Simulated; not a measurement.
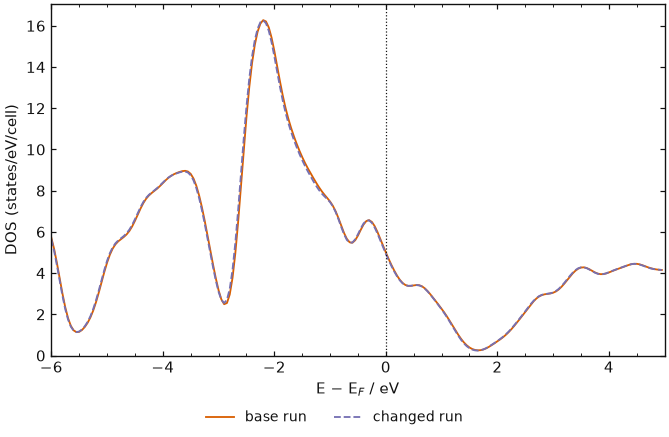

Densities of states of two runs on Cu₂GeRuS₄, space group P1, 8 atoms in the cell, each from its own Fermi level, built from the levels of each run's k mesh with Gaussians 0.4 eV wide, which blur the band edges.

Input of the base run:

```
crystal:
  lattice:
    - [0.0083, 5.289279, -0.075171]
    - [5.240307, 0.0083, 0.016902]
    - [2.607743, 2.722441, -5.343713]
  atoms:
    - { symbol: Ru, position: [0.978201, 0.956245, 0.104475], spin: 1.2 }
    - { symbol: Ge, position: [0.49149, 0.525836, 0.004448] }
    - { symbol: Cu, position: [0.74868, 0.244121, 0.496518] }
    - { symbol: Cu, position: [0.288269, 0.774646, 0.491507] }
    - { symbol: S, position: [0.380673, 0.391353, 0.746846] }
    - { symbol: S, position: [0.600679, 0.194081, 0.214211] }
    - { symbol: S, position: [0.846621, 0.812403, 0.778227] }
    - { symbol: S, position: [0.240988, 0.596442, 0.243753] }
kpoints:
  mp_grid: { grid: [4, 4, 4], shift: [0.0, 0.0, 0.0] }
magnetization:
  spin_polarized: true
scf:
  occupations: { method: fermi_dirac, width: 0.0134 }
hamiltonian:
  pseudopotentials: { kind: paw }
  xc: pbe
basis:
  ecutwfc: 420
output:
  forces: true
  stress: true
  eigenvalues: true
  write_density: true
  write_potential: true
  elf: true
  volumetric_format: npy
```

Command:
```bash
dft run input.yaml --threads 1 --pin off --max-ram 2560MiB --backend cpu --events-out ev --progress --plain --runs-dir out
```

The second run changes scf.occupations.width from 0.0134 eV to the default, scf.occupations.method from fermi_dirac to tetrahedron_uncorrected and scf.convergence.dr2_threshold from the default to 1e-09.

**What do the changes do to the electronic structure?**

Almost nothing at this scale: the two curves lie nearly on top of each other. Both runs have no gap on their mesh and moments of 2.0 μB in all. The free energy rises by 4.9 meV an atom.

On the base run: The structure was built from a prototype or by substitution, so it need not be a known phase. The atoms aren't at rest in this cell (largest force 19.1 eV/Å), so the relaxed material can differ.

Of two timed runs behind this (inputs of 8 atoms), the shorter took 42 s of wall time and the longer 44 s, on one thread of AMD EPYC 9R45 (Zen 5). The hosts were shared with other jobs. The program was a development build.
